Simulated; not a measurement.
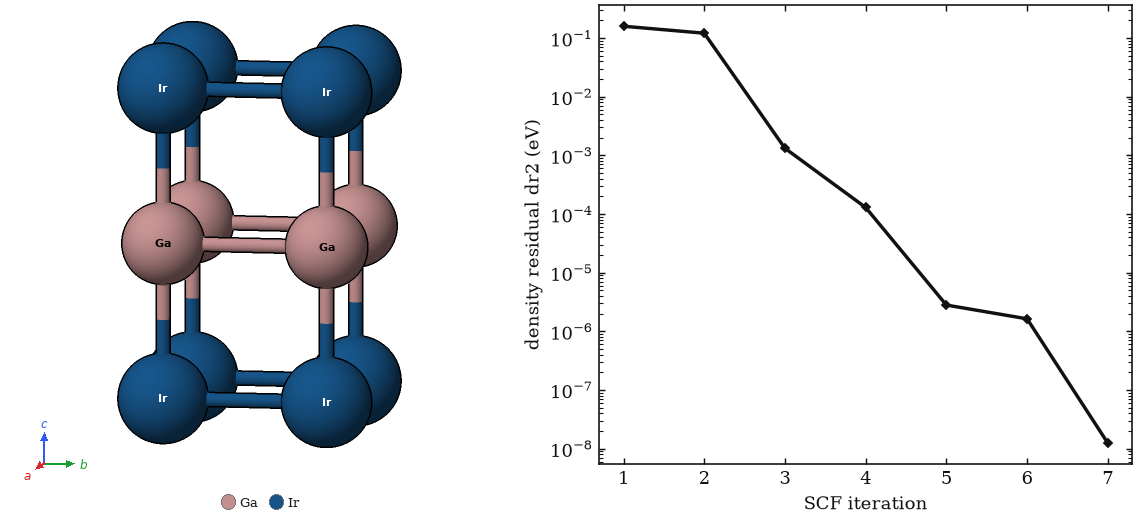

Beside the plot: the structure in its conventional cell.

The plot shows the SCF iterations of a calculation: density residual dr2. The starting density is a sum of atomic densities corrected by a trained network.

GaIr (2 atoms in the cell), run with an electronic-structure code.

```
crystal:
  lattice:
    - [2.1163191, 0.0, 0.0]
    - [0.0, 2.1163191, 0.0]
    - [0.0, 0.0, 3.98994853]
  atoms:
    - { symbol: Ga, position: [0.0, 0.0, 0.5] }
    - { symbol: Ir, position: [0.0, 0.0, 0.0] }
basis:
  ecutwfc: 420
kpoints:
  mp_grid: { grid: [20, 20, 12] }
hamiltonian:
  xc: pbe
scf:
  occupations: { method: gaussian, width: 0.1 }
  max_iter: 50
output:
  forces: true
  eigenvalues: true
  stress: true
```

Launched with:
```bash
dft run input.yaml --threads 1 --pin off --max-ram 2560MiB --backend cpu --events-out ev --progress --plain --runs-dir out
```

Was self-consistency reached?

Answer. The run converged; it took 7 iterations. The residual falls at every step.

What is the residual at the start and at the end?

Answer. It starts near 0.2 and ends near 10⁻⁸ eV.

Is anything amiss with this input?

Answer. The input holds a fault (a lattice far too small). The SCF closed all the same, which doesn't make the results meaningful for the real system.

The run behind this (2 atoms in its input) took 21 s of wall time on one thread of Intel Xeon at 2.5 GHz (Skylake/Cascade Lake), with a peak memory of 0.44 GiB. The host was shared with other jobs. The program was a development build.
